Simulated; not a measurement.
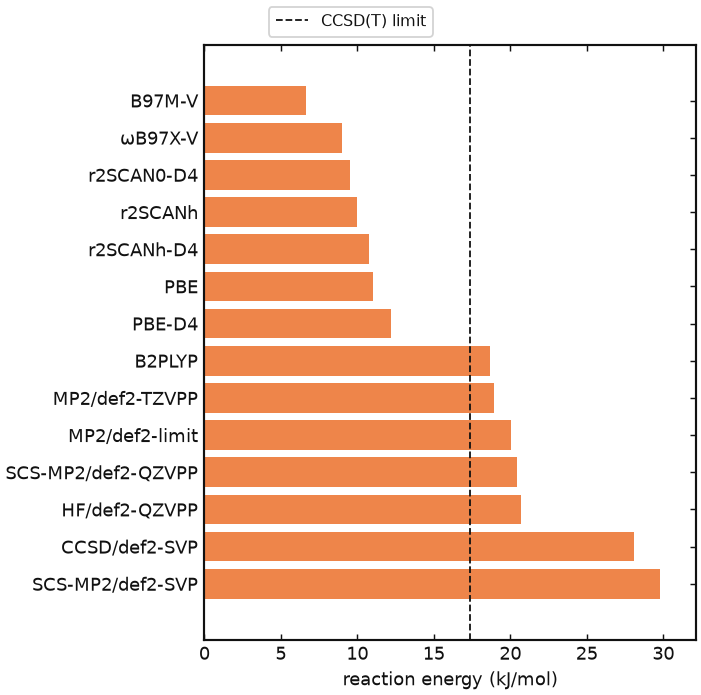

Electronic reaction energy of InHS₂Br₂ (S[S][In]([Br])[Br]) + SiH₃F (F[SiH3]) → InHBr₂ ([Br][InH][Br]) + SiH₃S₂F (F[SiH2]SS) (SMILES in brackets) at several levels (functionals in def2-TZVPP unless a basis is named), isolated molecules at PBE0-D4 triple-zeta geometries, minima by their frequencies, no zero-point or thermal terms. The line is frozen-core CCSD(T) at the basis limit (MP2 extrapolated from triple and quadruple zeta, plus CCSD(T) less MP2 in a smaller set). B2PLYP holds a correlation term that converges slowly with the basis, so part of the distance to the limit is basis error. No dispersion term is added to r2SCANh, PBE and B2PLYP. The distance of MP2/def2-TZVPP, SCS-MP2/def2-QZVPP, CCSD/def2-SVP and SCS-MP2/def2-SVP to the limit includes basis error. Core potentials past Kr.

**What do zero-point energy and temperature add?**

Zero-point change −1.5 kJ/mol; at 298.15 K and 1 bar the CCSD(T) limit plus thermal terms gives an enthalpy of reaction of 13.5 and a free energy of 15.8 kJ/mol (harmonic PBE0-D4 modes, ideal gas).

**Give the values.**

```tsv
level	kJ/mol	less CCSD(T) limit
B97M-V	6.7	−10.7
ωB97X-V	9.0	−8.3
r2SCAN0-D4	9.5	−7.9
r2SCANh	10.0	−7.4
r2SCANh-D4	10.8	−6.6
PBE	11.0	−6.3
PBE-D4	12.2	−5.1
B2PLYP	18.7	1.3
MP2/def2-TZVPP	18.9	1.6
MP2/def2-limit	20.1	2.7
SCS-MP2/def2-QZVPP	20.4	3.1
HF/def2-QZVPP	20.7	3.4
CCSD/def2-SVP	28.1	10.7
SCS-MP2/def2-SVP	29.8	12.4
CCSD(T) limit	17.4	0.0
```

Caveats: no scalar relativity up to krypton; outer-core shells are correlated without core-valence functions, which makes the correlated values less sure; spin-orbit coupling is left out, and with In it can shift these values; one conformer of each flexible molecule.
